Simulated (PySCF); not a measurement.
## Two runs on C₆H₆BrN

System: C₆H₆BrN, SMILES Nc1ccccc1Br.
Method of run 1: GIAO BHandHLYP/pcSseg-1 NMR shielding, non-relativistic, gas phase (PySCF 2.14.0).

The geometry comes from this level: PBE0-D3(BJ)/def2-SVP. Text and figures count atoms from 1; the logs count them from 0 in places.

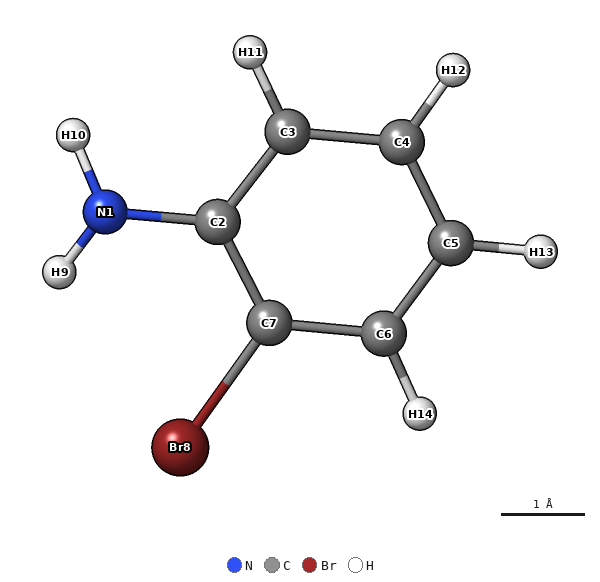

Fig. 1: The structure (ball-and-stick view, seen at a tilt; atoms are numbered from 1 in the order of the input).

## The input, run 1
```
{"job": {"kind": "nmr", "xc": "BHandHLYP", "basis": "pcSseg-1", "pop": false}, "charge": 0, "multiplicity": 1}
N      1.632252    -1.419646    -0.287854
C      0.280681    -1.204072    -0.293737
C     -0.629615    -2.276588    -0.226024
C     -2.001007    -2.064471    -0.187135
C     -2.521926    -0.770774    -0.216181
C     -1.644989     0.308154    -0.287652
C     -0.271393     0.092899    -0.326998
Br     0.893897     1.583229    -0.436901
H      2.224407    -0.651093    -0.575434
H      1.958222    -2.342493    -0.535811
H     -0.232485    -3.295017    -0.198022
H     -2.672179    -2.924960    -0.133732
H     -3.599284    -0.598884    -0.185686
H     -2.021692     1.332298    -0.316752
```

The first line tells a small driver script what to run in PySCF; the rest is the geometry in Å.

Hardware: 1 CPU thread, shared host.

## Output (run 1)
```
coarse grid: 58368 points
cycle   1  E = -2860.6040595153  dE =  4.555e-01  |g| = 6.727e-01  |ddm| = 3.925e+00
cycle   2  E = -2860.6208866346  dE = -1.683e-02  |g| = 4.160e-01  |ddm| = 8.087e-01
cycle   3  E = -2860.6453194659  dE = -2.443e-02  |g| = 1.718e-01  |ddm| = 4.940e-01
cycle   4  E = -2860.6528713971  dE = -7.552e-03  |g| = 4.611e-02  |ddm| = 2.085e-01
cycle   5  E = -2860.6533134847  dE = -4.421e-04  |g| = 8.616e-03  |ddm| = 5.197e-02
cycle   6  E = -2860.6533313550  dE = -1.787e-05  |g| = 2.271e-03  |ddm| = 1.164e-02
cycle   7  E = -2860.6533327860  dE = -1.431e-06  |g| = 8.151e-04  |ddm| = 2.936e-03
final grid: 123552 points
cycle   8  E = -2860.6533188157  dE = -3.438e-08  |g| = 9.021e-04  |ddm| = 2.084e-03
cycle   9  E = -2860.6533187168  dE =  9.899e-08  |g| = 1.116e-03  |ddm| = 1.885e-03
cycle  10  E = -2860.6533190296  dE = -3.128e-07  |g| = 7.519e-05  |ddm| = 1.059e-03
cycle  11  E = -2860.6533190314  dE = -1.859e-09  |g| = 3.131e-05  |ddm| = 9.764e-05
cycle  12  E = -2860.6533190323  dE = -8.909e-10  |g| = 1.232e-05  |ddm| = 1.046e-04
converged SCF energy = -2860.6533190323

GIAO shielding tensors (ppm)
atom      isotropic    diamagn.    paramagn.     s11        s22        s33       span
  0 N      191.671     318.906    -127.235    160.862    174.721    239.431     78.569
  1 C       29.210     247.673    -218.462    -65.863      2.202    151.292    217.155
  2 C       65.072     252.962    -187.890    -26.299     61.332    160.184    186.484
  3 C       45.988     253.192    -207.205    -69.487     34.270    173.180    242.667
  4 C       60.628     254.147    -193.519    -45.220     55.113    171.991    217.211
  5 C       40.972     248.725    -207.753    -67.663     40.411    150.167    217.830
  6 C       60.426     254.060    -193.634    -18.505     79.416    120.367    138.871
  7 Br    2250.787    3123.965    -873.178   1813.944   2025.424   2912.992   1099.047
  8 H       27.307      32.857      -5.550     17.436     30.458     34.028     16.592
  9 H       28.106      30.307      -2.201     20.384     26.458     37.475     17.091
 10 H       24.840      29.554      -4.713     20.382     25.368     28.770      8.388
 11 H       24.256      27.708      -3.452     20.854     25.321     26.593      5.739
 12 H       24.793      28.779      -3.986     21.170     26.103     27.105      5.935
 13 H       23.981      30.552      -6.571     18.852     22.979     30.111     11.259
```

For run 2 the input was changed thus:
```diff
-"xc": "BHandHLYP"
+"xc": "B97-D"
```

Predict how the results change.

The total energies belong to different methods, so their difference says nothing on which is more stable or more accurate. The HOMO goes from −6.93 to −5.00 eV. The LUMO goes from 0.65 to −1.12 eV. Of all shieldings, the largest change is that of Br8, by −143.2 ppm. The functional changes from BHandHLYP to B97-D. Exact exchange removes part of the self-interaction error of semilocal functionals, which pushes filled and empty levels apart. The SCF takes 14 iterations against 12.

## Output (run 2)
```
coarse grid: 58368 points
cycle   1  E = -2861.8777265763  dE = -8.958e-02  |g| = 8.156e-01  |ddm| = 4.072e+00
cycle   2  E = -2861.7592630267  dE =  1.185e-01  |g| = 8.933e-01  |ddm| = 1.391e+00
cycle   3  E = -2861.9238541554  dE = -1.646e-01  |g| = 3.461e-01  |ddm| = 1.243e+00
cycle   4  E = -2861.9492555665  dE = -2.540e-02  |g| = 2.018e-01  |ddm| = 5.600e-01
cycle   5  E = -2861.9605885364  dE = -1.133e-02  |g| = 2.896e-02  |ddm| = 2.420e-01
cycle   6  E = -2861.9608292730  dE = -2.407e-04  |g| = 1.270e-02  |ddm| = 6.012e-02
cycle   7  E = -2861.9608597526  dE = -3.048e-05  |g| = 2.978e-03  |ddm| = 1.470e-02
cycle   8  E = -2861.9608607841  dE = -1.032e-06  |g| = 2.019e-03  |ddm| = 4.777e-03
final grid: 123552 points
cycle   9  E = -2861.9607773262  dE =  5.759e-06  |g| = 4.986e-03  |ddm| = 7.749e-03
cycle  10  E = -2861.9607366574  dE =  4.067e-05  |g| = 1.289e-02  |ddm| = 1.874e-02
cycle  11  E = -2861.9607841091  dE = -4.745e-05  |g| = 8.681e-04  |ddm| = 1.381e-02
cycle  12  E = -2861.9607842969  dE = -1.878e-07  |g| = 1.428e-04  |ddm| = 9.166e-04
cycle  13  E = -2861.9607843011  dE = -4.235e-09  |g| = 2.623e-05  |ddm| = 1.502e-04
cycle  14  E = -2861.9607843013  dE = -1.701e-10  |g| = 5.233e-06  |ddm| = 2.628e-05
converged SCF energy = -2861.9607843013

GIAO shielding tensors (ppm)
atom      isotropic    diamagn.    paramagn.     s11        s22        s33       span
  0 N      179.653     317.410    -137.757    149.609    163.199    226.151     76.541
  1 C       36.859     249.395    -212.536    -41.147      9.527    142.197    183.344
  2 C       67.840     252.470    -184.630    -12.812     65.046    151.285    164.096
  3 C       52.670     251.542    -198.871    -49.084     42.181    164.914    213.998
  4 C       63.179     252.962    -189.784    -31.003     58.496    162.043    193.046
  5 C       47.516     248.471    -200.955    -48.096     48.985    141.658    189.754
  6 C       59.864     255.364    -195.500     -3.386     77.944    105.035    108.421
  7 Br    2107.557    3126.762   -1019.205   1609.941   1882.639   2830.091   1220.150
  8 H       27.244      33.048      -5.804     18.067     30.478     33.187     15.120
  9 H       28.123      30.200      -2.077     21.202     26.667     36.501     15.299
 10 H       25.051      29.700      -4.648     21.082     25.328     28.744      7.662
 11 H       24.570      27.890      -3.320     21.551     25.472     26.688      5.137
 12 H       24.985      28.988      -4.003     21.840     26.040     27.076      5.236
 13 H       24.267      31.028      -6.761     19.569     23.159     30.074     10.506
```

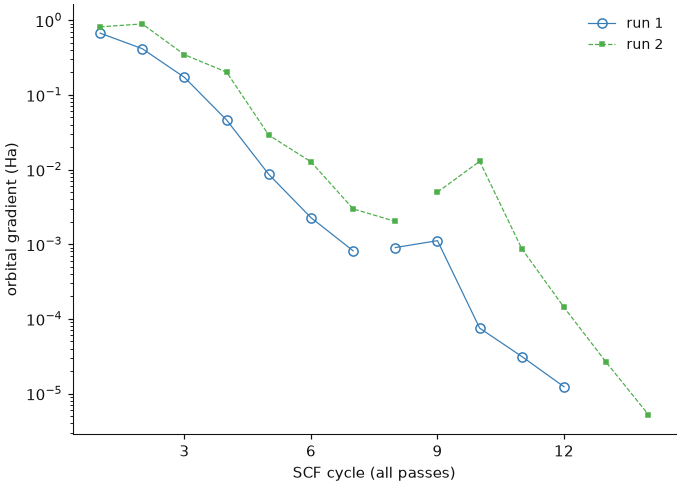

Fig. 2: Convergence of the two runs: orbital gradient against the SCF cycle. A break in a curve parts two SCF passes (coarse and final grid). Run 1 takes 12 cycles in all, and run 2 takes 14.

## The two runs side by side

| quantity | run 1 | run 2 |
| --- | --- | --- |
| outcome | converged | converged |
| total energy (hartree) | −2860.653319 | −2861.960784 |
| HOMO (eV) | −6.93 | −5.00 |
| LUMO (eV) | 0.65 | −1.12 |
| dipole moment (D) | 1.88 | 1.90 |
| shielding of N1 (ppm) | 191.7 | 179.7 |
| shielding of C2 (ppm) | 29.2 | 36.9 |
| shielding of C3 (ppm) | 65.1 | 67.8 |
| shielding of C4 (ppm) | 46.0 | 52.7 |
| shielding of C5 (ppm) | 60.6 | 63.2 |
| shielding of C6 (ppm) | 41.0 | 47.5 |
| shielding of Br8 (ppm) | 2250.8 | 2107.6 |
| SCF iterations | 12 | 14 |
| basis functions | 190 | 190 |
| wall time (shared host) | 21 s | 32 s |

For both runs: Spin–orbit coupling is left out, which matters for the heavy atoms.
